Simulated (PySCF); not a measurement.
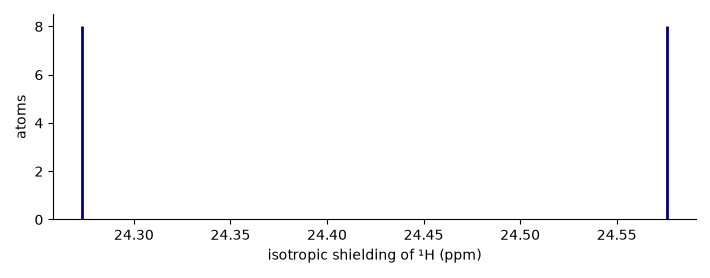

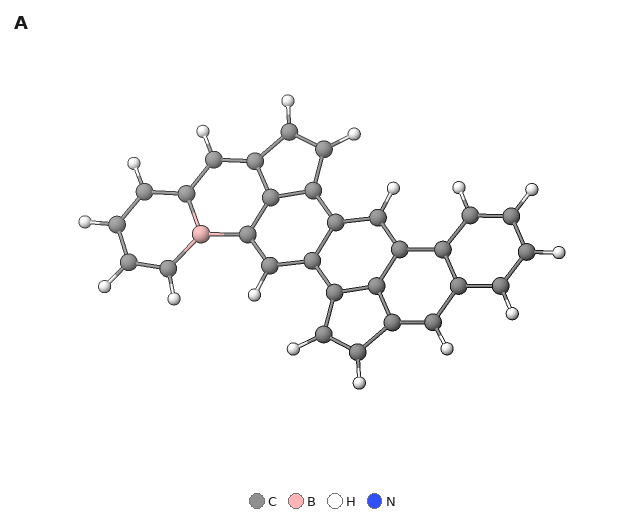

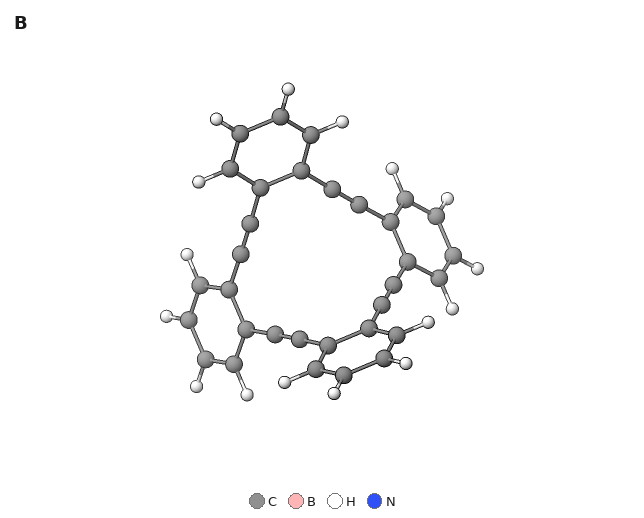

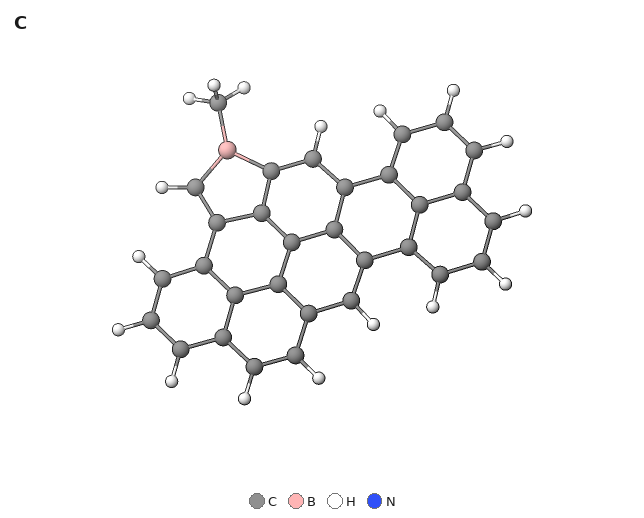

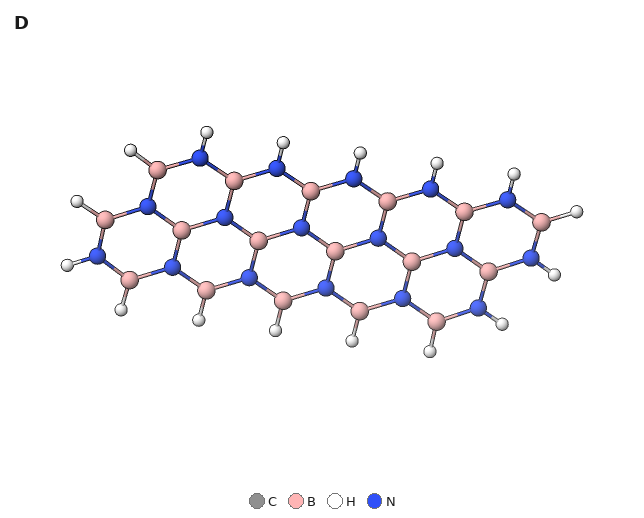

The sticks are computed shieldings of one of the molecules, for one fixed geometry (GFN2-xTB) with near-equal lines merged to their mean. Low shielding means a high chemical shift. Method: GIAO KT3/pcSseg-1 NMR shielding, non-relativistic, gas phase (PySCF 2.14.0).

### Match the spectrum to a structure.

B, `C1#Cc2ccccc2C#Cc2ccccc2C#Cc2ccccc2C#Cc2ccccc21`. Its 16 H atoms give lines at 24.27 (8 atoms), 24.58 (8 atoms) ppm.

The geometry is semi-empirical. Around B such bond lengths and angles can be off by a tenth of an ångström or more and by several degrees, and values that hang on the shape move with them.

Cost: 4 timed runs behind this (KT3/pcSseg-1 NMR shielding; inputs of 46 to 50 atoms) needed 32 s to 4.9 min of wall time each, on 2 to 4 threads of various Arm Neoverse and Intel Xeon processors. The hosts were shared, so the times are rough.
